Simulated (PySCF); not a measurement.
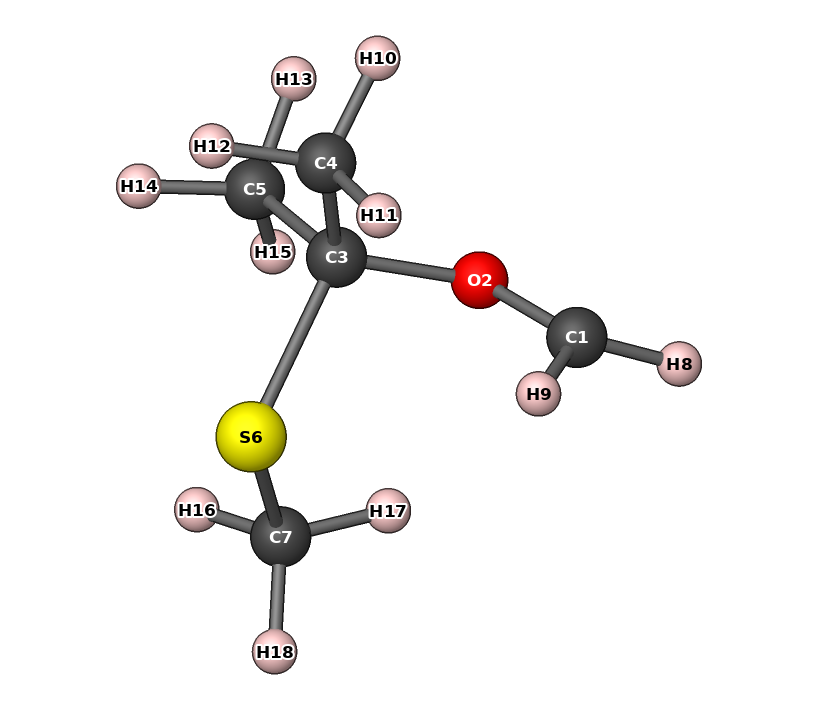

The questions are on Mulliken spin populations. State: neutral, doublet. Computed geometry: GFN2-xTB optimisation. No frequency run is at hand to confirm it as a minimum. Properties computed with UKS B3LYP, pcH-1 on C H O S, non-relativistic (PySCF 2.14.0).

> Which atom carries the largest spin population?

C1 (0.94 e).

> Which atom has the lowest spin population?

H8, H9 (−0.04 e); a negative value comes from spin polarisation.

Give the Mulliken spin populations atom by atom.

| atom | value (e) |
| --- | --- |
| C1 | 0.94 |
| O2 | 0.11 |
| C3 | −0.01 |
| C4 | 0.01 |
| C5 | 0.00 |
| S6 | 0.03 |
| C7 | 0.00 |
| H8 | −0.04 |
| H9 | −0.04 |
| H10 | 0.00 |
| H11 | 0.00 |
| H12 | 0.00 |
| H13 | 0.00 |
| H14 | 0.00 |
| H15 | 0.00 |
| H16 | 0.00 |
| H17 | 0.00 |
| H18 | 0.00 |

Mulliken values depend strongly on the basis set.

Cost: the PySCF run behind this (18 atoms in its input) took 1.8 min of wall time on one thread of Arm Neoverse V2, with a peak memory of 0.97 GiB. The host was shared with other jobs.
